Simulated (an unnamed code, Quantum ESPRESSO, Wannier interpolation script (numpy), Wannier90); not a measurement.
# Berry curvature and Hall response of 2H MoCl2 monolayer, part 3 of 3

Wanted: a Wannier model of 2H MoCl2 monolayer with spin–orbit coupling, checked against the run, and its Hall response.

Quantum ESPRESSO and Wannier90; PBE, plane waves, spinors with spin–orbit coupling; Wannier interpolation.

So far. Step 4 (SCF on spinors): The largest moment ends at 0.46 μB, far under the largest typed one.

## Step 11: Sums over the zone

Level of this step: Wannier interpolation of PBE plane-wave DFT on spinors with spin-orbit coupling, PseudoDojo norm-conserving fully relativistic potentials; rigid bands, intrinsic parts; majority spin along the axis (Wannier interpolation script (numpy)).

The Berry curvature peaks sharply where spin–orbit coupling splits states near the Fermi energy, so the sum is repeated on finer meshes, and a temperature smooths the occupation step.

A script takes Wannier90's subspace and gauge as they are, with no iterations of its own, and reads the exact spin matrices. Pairs of states closer than 0.02 eV are damped in the spin and orbital sums (the key broadening serves the optics alone). Meshes are rounded to multiples of the Wannier mesh, and the results are averaged over the point group, which imposes its zeros and equalities. The cell holds 16.3 Å along the normal, vacuum included. Logs give S/cm of that cell; tables and results give the sheet's conductance, and components with a current or field along the normal have no meaning. The axis is that of the majority spin, which the programs print as a positive magnetization.

berry.in

```
seed = w
model = wannier90
reduce_mesh = true
fermi_energy = 2.21562
temperature = 300
threads = 4
electrons = 20
moments = -0.000 -0.000 0.459  -0.000 0.000 0.027  0.000 -0.000 0.027
meshes = 60 60 1  130 130 1  195 195 1
outer_window = -16.43 23.3
frozen_window = -16.43 4.73
broadening = 0.2
plane = -0.5 -0.5 -0.0  1 0 0  0 1 0
plane_points = 61
node_window = 0.2
node_mesh = 14
```

On the command line:

```
> python berry.py berry.in
```

Log:

```text
Wannier interpolation of Berry-phase quantities

 bands 94, functions 28, k-points 25 (5 5 1), neighbours 8
 states in the outer window: 72 to 93; frozen: 26 to 27
 subspace: Omega_I = 29.4091 A^2 [...]; least singular value of the projections 2.46e-01; [...]; share on the trial orbitals 0.9741
 total spread 37.5059 A^2
   n      centre (A)                     spread (A^2)
   1   -0.0002    0.0001    8.1600     2.8445
   2   -0.0006    0.0003    8.1600     2.9381
   3    0.0000    0.0000    8.1600     1.4281
   4    0.0000    0.0000    8.1600     1.4361
   5    0.0000    0.0100    8.1600     1.3001
   6    0.0000    0.0093    8.1600     1.3449
[...]
sums are averaged over 12 operations of the point group (6 with time reversal)
 Fermi level of the model for 20 electrons at 300 K: 2.2388 eV (+23 meV from the typed one)
 model ready after 2 s

 anomalous Hall conductivity at the Fermi level (S/cm)
   mesh            T = 0: yz          zx          xy    |  T: yz          zx          xy       seconds   points summed
   60   60    1          0.0         0.0       -14.6  |         0.0         0.0        -1.4       1.4      3600
  130  130    1          0.0         0.0         0.8  |         0.0         0.0        -1.0       1.3      3150
  195  195    1          0.0         0.0        -4.3  |         0.0         0.0        -2.6       2.6      6850
 mesh 60 60 1: spin Hall z:xy x:yz y:zx     183.5      -2.6     -22.9; orbital     992.2    -356.9     425.2; Nernst   0.000   0.000   0.081
 mesh 130 130 1: spin Hall z:xy x:yz y:zx     183.1      -2.6     -22.9; orbital     992.8    -356.8     424.5; Nernst   0.000   0.000   0.078
 mesh 195 195 1: spin Hall z:xy x:yz y:zx     182.4      -2.6     -22.9; orbital     992.3    -356.8     424.7; Nernst   0.000   0.000   0.075
 largest part removed by the averaging on the shifted mesh 60 60 1 (noise of model and mesh): ahc 0, shc 0, ohc 0

 at the Fermi level, T = 300 K: states below 20.000, density of states 3.477 /eV a cell
 anomalous Nernst conductivity yz zx xy (A/(m K)):     0.000     0.000     0.075
 plasma energies xx yy zz (eV):    2.968    2.968    0.000
 spin moment of the model (muB):    0.000    0.000    0.561
 orbital moment about the atoms (muB):   0.0000   0.0000  -0.0546
 spin Hall conductivity ((hbar/e) S/cm); rows current, columns field
   x         0.0        0.0        0.0
             0.0        0.0       -2.6
             0.0       22.9        0.0
   y         0.0        0.0        2.6
             0.0        0.0        0.0
           -22.9        0.0        0.0
   z         0.0      182.4        0.0
          -182.4        0.0        0.0
             0.0        0.0        0.0
 orbital (atom-centred) Hall conductivity ((hbar/e) S/cm); rows current, columns field
   x         0.0        0.0        0.0
             0.0        0.0     -356.8
             0.0     -424.7        0.0
   y         0.0        0.0      356.8
             0.0        0.0        0.0
           424.7        0.0        0.0
   z         0.0      992.3        0.0
          -992.3        0.0        0.0
             0.0        0.0        0.0
[...]
curvature map on 61 x 61 points: largest |Omega| x y z (A^2)        0.0        0.0       90.4

 touching points of neighbouring bands within 0.2 eV: 21 found (1 s; the search isn't exhaustive)
    k (fractional)              lower band  E-EF (eV)  Chern number
   0.2831   0.3095   0.0000       19      -0.124 line or unresolved
   0.4405   0.1716   0.0000       19       0.120 line or unresolved
   0.1712   0.4406   0.0000       19       0.121 line or unresolved
   0.0580   0.2481   0.0000       21       0.163 line or unresolved
   0.2479   0.0580   0.0000       21       0.163 line or unresolved
  -0.3937  -0.2073   0.0000       19       0.059 line or unresolved
  -0.2073  -0.3936   0.0000       19       0.059 line or unresolved
  -0.1805   0.2823   0.0000       21       0.012 line or unresolved
   0.2823  -0.1805   0.0000       21       0.012 line or unresolved
  -0.4058  -0.3693   0.0000       19       0.014 line or unresolved
  -0.3693  -0.4058   0.0000       19       0.014 line or unresolved
   0.2053   0.3665   0.0000       19       0.019 line or unresolved
   0.3671   0.2043   0.0000       19       0.021 line or unresolved
  -0.1381  -0.1390   0.0000       21      -0.016 line or unresolved
  -0.2877   0.1586   0.0000       21       0.072 line or unresolved
   0.1585  -0.2877   0.0000       21       0.072 line or unresolved
  -0.2757  -0.3227   0.0000       19      -0.072 line or unresolved
  -0.3225  -0.2758   0.0000       19      -0.072 line or unresolved
   0.1104   0.1799   0.0000       21       0.084 line or unresolved
  -0.1735  -0.1073   0.0000       21       0.004 line or unresolved
  -0.1073  -0.1735   0.0000       21       0.004 line or unresolved

 done after 9 s
```

It took 9.9 s on 4 threads of Arm Neoverse V1, shared host; peak memory 0.19 GiB; 27 s of CPU time.

Counting electrons on the dense mesh moves the Fermi energy by +23 meV from the typed one; the mesh and smearing of the self-consistent run and the miss of the model all enter. All sums of the script use the moved value.

The model follows the run's bands within 1.5 eV of the Fermi energy to 36 meV r.m.s. and 128 meV at worst, inside the 50 and 400 meV that were set as limits.

On the meshes from coarse to fine the Hall conductance at 300 K reads -0.006, -0.004 and -0.011 e²/h. The value is small, and the last step changes it by about 0.006.

On the meshes from coarse to fine the spin Hall component z:xy at 300 K reads 0.773, 0.771 and 0.768 (hbar/e) e²/h. The last step changes it by under 1 %, so at the Fermi energy the sum has settled for this model.

T = 300 K, mesh [195, 195, 1]. The anomalous Hall conductivity, xy by shift of the Fermi energy, zero at the neutral filling:

| shift of the Fermi energy (eV) | anomalous Hall conductivity, xy (e²/h) |
| --- | --- |
| -1.4 | -0.00700 |
| -1.2 | 0.0280 |
| -1.0 | 0.17 |
| -0.8 | 0.572 |
| -0.6 | -0.396 |
| -0.4 | -0.313 |
| -0.2 | 0.073 |
| 0.0 | -0.0110 |
| 0.2 | 0.077 |
| 0.4 | 0.703 |
| 0.6 | 1.21 |
| 0.8 | -0.578 |
| 1.0 | -0.624 |
| 1.2 | -0.574 |
| 1.4 | 0.0300 |

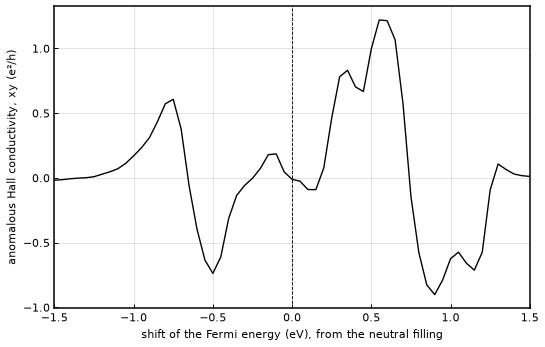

Anomalous Hall conductivity, xy against shift of the Fermi energy.

T = 300 K, mesh [195, 195, 1]. Spin Hall conductivity, z:xy against shift of the Fermi energy, zero at the neutral filling:

| shift of the Fermi energy (eV) | spin Hall conductivity, z:xy ((hbar/e) e²/h) |
| --- | --- |
| -1.4 | 0 |
| -1.2 | -0.0110 |
| -1.0 | -0.085 |
| -0.8 | -0.387 |
| -0.6 | -0.353 |
| -0.4 | -0.195 |
| -0.2 | 0.049 |
| 0.0 | 0.768 |
| 0.2 | 0.554 |
| 0.4 | 0.573 |
| 0.6 | 0.106 |
| 0.8 | -0.124 |
| 1.0 | -0.18 |
| 1.2 | 0.0120 |
| 1.4 | 0 |

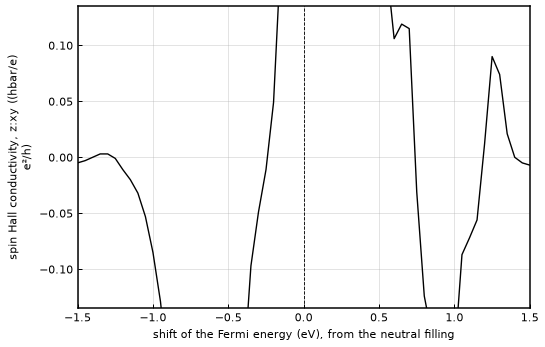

Spin Hall conductivity, z:xy, plotted against shift of the Fermi energy.

The orbital current is built from atom-centred L of all projected shells; its size, and at times its sign, hang on that choice and on the model.

T = 300 K, mesh [195, 195, 1]. Table of orbital Hall conductivity, z:xy by shift of the Fermi energy, zero at the neutral filling:

| shift of the Fermi energy (eV) | orbital Hall conductivity, z:xy ((hbar/e) e²/h) |
| --- | --- |
| -1.4 | 1.35 |
| -1.2 | 1.41 |
| -1.0 | 2.29 |
| -0.8 | 3.60 |
| -0.6 | 4.21 |
| -0.4 | 3.87 |
| -0.2 | 3.29 |
| 0.0 | 4.18 |
| 0.2 | 3.65 |
| 0.4 | 3.50 |
| 0.6 | 0.751 |
| 0.8 | 0.461 |
| 1.0 | 0.905 |
| 1.2 | 0.879 |
| 1.4 | 0.0580 |

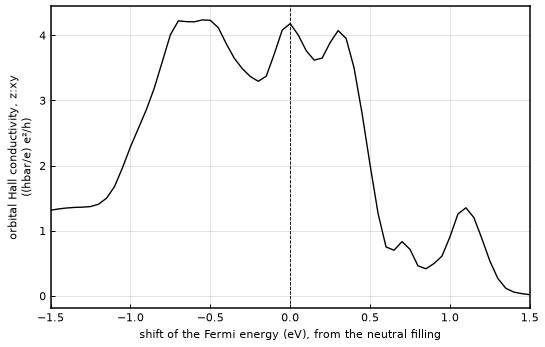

Orbital Hall conductivity, z:xy against shift of the Fermi energy.

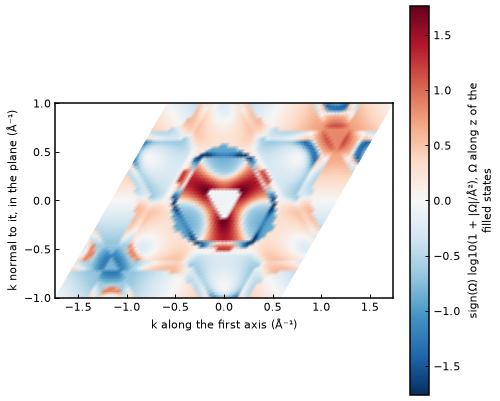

Sign(Ω) log10(1 + |Ω|/Å²), Ω along z of the filled states over k along [1.0, 0.0, 0.0] and k along [0.0, 1.0, 0.0].

## Step 12: Spin Hall conductivity by postw90

postw90 gives one component by its own formula, as a check of size and sign.

w.win

```
(the same file with)
berry = true
berry_task = shc
shc_method = qiao
berry_kmesh = 60 60 1
shc_alpha = 1
shc_beta = 2
shc_gamma = 3
kubo_adpt_smr = false
kubo_smr_fixed_en_width = 0.1
fermi_energy_min = 1.2156
fermi_energy_max = 3.2156
fermi_energy_step = 0.1
```

On the command line:

```
> OMP_NUM_THREADS=1 mpirun -n 4 postw90.x w > shc.out
```

Log:

```text
[excerpt: banners, tables of k-points and intermediate centres left out]
                                    SYSTEM
                                    ------
                              Lattice Vectors (Ang)
                    a_1     3.137687  -0.000000   0.000000
                    a_2    -1.568843   2.717317   0.000000
                    a_3     0.000000   0.000000  16.320000
                   Unit Cell Volume:     139.14577  (Ang^3)
                        Reciprocal-Space Vectors (Ang^-1)
                    b_1     2.002490   1.156138  -0.000000
                    b_2     0.000000   2.312276  -0.000000
                    b_3    -0.000000  -0.000000   0.384999
 *----------------------------------------------------------------------------*
 |   Site       Fractional Coordinate          Cartesian Coordinate (Ang)     |
 +----------------------------------------------------------------------------+
 | mo   1   0.00000   0.00000   0.50000   |    0.00000   0.00000   8.16000    |
 | cl   1   0.33333   0.66667   0.60889   |   -0.00000   1.81154   9.93713    |
 | cl   2   0.33333   0.66667   0.39111   |   -0.00000   1.81154   6.38287    |
 *----------------------------------------------------------------------------*
 *-------------------------------- POSTW90 -----------------------------------*
 |  Number of Wannier Functions               :                28             |
 |  Number of electrons per state             :                 1             |
 |  Scissor shift applied to conduction bands :             0.000             |
 |  Number of valence bands                   :       not defined             |
 |  Fermi energy     :      21 steps from    1.216 to    3.216 eV             |
 |  Output verbosity (1=low, 5=high)          :                 1             |
[... cut ...]
 | Completeness relation is fully satisfied [Eq. (B1), PRB 56, 12847 (1997)]  |
 +----------------------------------------------------------------------------+
 |                  b_k Vectors (Ang^-1) and Weights (Ang^2)                  |
 |                  ----------------------------------------                  |
 |            No.         b_k(x)      b_k(y)      b_k(z)        w_b           |
 |            ---        --------------------------------     --------        |
 +----------------------------------------------------------------------------+
 |                           b_k Directions (Ang^-1)                          |
 |                           -----------------------                          |
 |            No.           x           y           z                         |
 |            ---        --------------------------------                     |
 +----------------------------------------------------------------------------+
 Reading restart information from file w.chk :
 written on   at 21:04:06 ... done
 Reading overlaps from w.mmn in get_AA_R
 Computed and read Wannier centres different. This can happen for guiding_centres=T
 Reading spin matrices from w.spn in get_SS_R : Created
 Reading spin matrices from w.spn in get_SHC_R : Created
 Reading overlaps from w.mmn in get_SHC_R
 Properties calculated in module  b e r r y
   * Spin Hall Conductivity
     Qiao's SHC (Phys.Rev.B 98.214402)
     Fermi energy scan
 Calculation started
   k-points       wall      diff
 Interpolation grid: 60 60 1
 Using fixed smearing
       fixed smearing width    0.100 eV
 Output data files related to Spin Hall conductivity:
   * w-shc-fermiscan.dat
 All done: postw90 exiting
```

T = 0 K, mesh [60, 60, 1]. The spin Hall conductivity, z:xy by shift of the Fermi energy, zero at the Fermi energy typed for the model:

| shift of the Fermi energy (eV) | spin Hall conductivity, z:xy ((hbar/e) e²/h) |
| --- | --- |
| -1.000 | -0.068 |
| -0.900 | -0.149 |
| -0.800 | -0.257 |
| -0.700 | -0.402 |
| -0.600 | -0.249 |
| -0.500 | -0.339 |
| -0.400 | -0.201 |
| -0.300 | -0.065 |
| -0.200 | -0.007 |
| -0.100 | 0.146 |
| 0.000 | 0.488 |
| 0.100 | 0.424 |
| 0.200 | 0.4 |
| 0.300 | 0.548 |
| 0.400 | 0.45 |
| 0.500 | 0.217 |
| 0.600 | -0.04 |
| 0.700 | -0.018 |
| 0.800 | -0.136 |
| 0.900 | -0.153 |
| 1.000 | -0.241 |

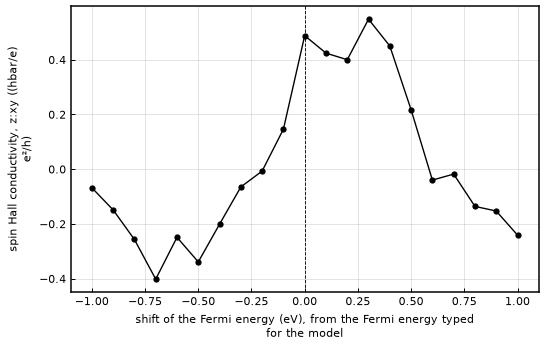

Spin Hall conductivity, z:xy against shift of the Fermi energy.

The scan is centred on the Fermi energy typed for the model. At zero temperature and on this coarse mesh it is a rough check: at zero shift it gives 0.488 against 0.768 from the script's dense sum, whose Fermi energy is moved by +23 meV.

## Step 13: What came out

| Quantity | Value |
| --- | --- |
| state | ferromagnetic |
| anomalous Hall conductivity at 300 K, σ_xy | -0.011 e²/h |
| anomalous Nernst conductivity at 300 K | 0.12 nA/K, in doubt |
| spin Hall conductivity z:xy (spin:current,field) at 300 K | 0.768 (hbar/e) e²/h |
| Wannier functions | 28, miss along the path 36 meV r.m.s. near the Fermi energy |

**Reading.** At 300 K the intrinsic Hall conductivity of the sheet is -0.011 e²/h. The spin Hall conductivity z:xy is 0.768 (hbar/e) e²/h. Within ±1.0 eV this spin Hall component is largest in size, about 0.77, with the Fermi energy shifted by 0.00 eV, and it changes sign in that range; away from zero shift the mesh wasn't checked. In doubt: the Nernst value (on a common mesh the model from a second program gives 0.404 against 0.122 for one component). A shift of the Fermi energy by ±0.1 eV moves the largest component between -0.09 and 0.185 e²/h, so doping, disorder or another functional can change it much. The curvature on the map reaches about 90 Å². In the results only the spin Hall component with the spin along the moments is given; where spin–orbit splittings are small, it also hangs on the damping of close pairs (0.02 eV here). Only the intrinsic part is computed; wherever there are carriers, scattering adds side-jump and skew parts of either sign. The moments ended far under the typed ones, so the state and its Hall response may hang strongly on the settings. Without a Hubbard U, semilocal functionals describe the d shells of such compounds poorly.

[Logs and program files are shortened in this print: banners, set-up blocks, solver, clock and traceback lines can be left out without a mark of their own.]

[Logs are printed without paths, hosts, clocks, repeated set-up lines and the standing remarks that a program may print on its own settings, such as how far it seeks lower states.]

[Hosts, paths, dates, database ids (printed as entryN), source tags and the programs' standing remarks are cut or masked in the printed files.]

[Where a cell is said to come from a database of computed structures, the database is the Materials Project.]

[Lattice constants of own cells that a recipe calls measured were typed without a cited source.]

[This study's Quantum ESPRESSO runs used version 7.5.]
